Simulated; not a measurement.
The Po⁷²⁺ ion; electrons: [Ne] 3s2. Computed with the in-house radial solver: Dirac Kohn-Sham, PBEsol, spin-unpolarised, spherical densities, point nucleus.

```
Z 84
configuration [Ne] 3s2 3p0 4s0 3d0
relativity Dirac
functional pbe_sol,pbe_sol
spin unpolarised
j_filling energy
nucleus point
c 137.035999084
```

Wanted: the large and small radial components of the 2s1/2 spinor.

The spinor has κ = −1: the large component has l = 0 and 1 radial node (r = 0.0194 bohr), the small one has l = 1. The small component carries 2.5 % of the norm; ⟨r⟩ = 0.0638 bohr and the eigenvalue is −23.20 keV.

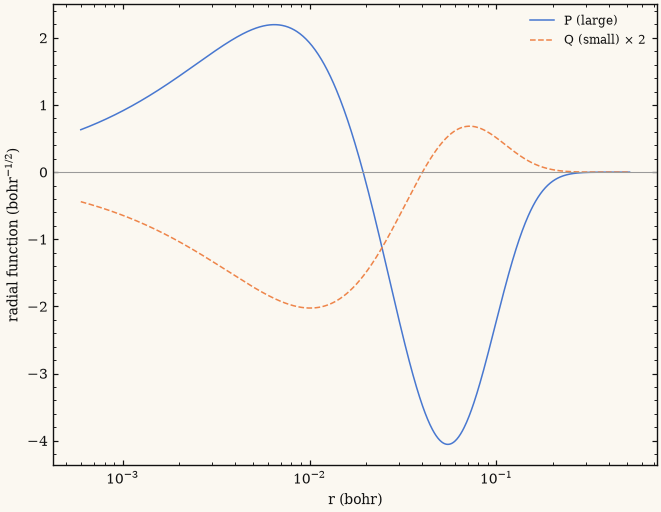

Run time: the run behind this took 0.08 s of wall time on one thread (processor not recorded).
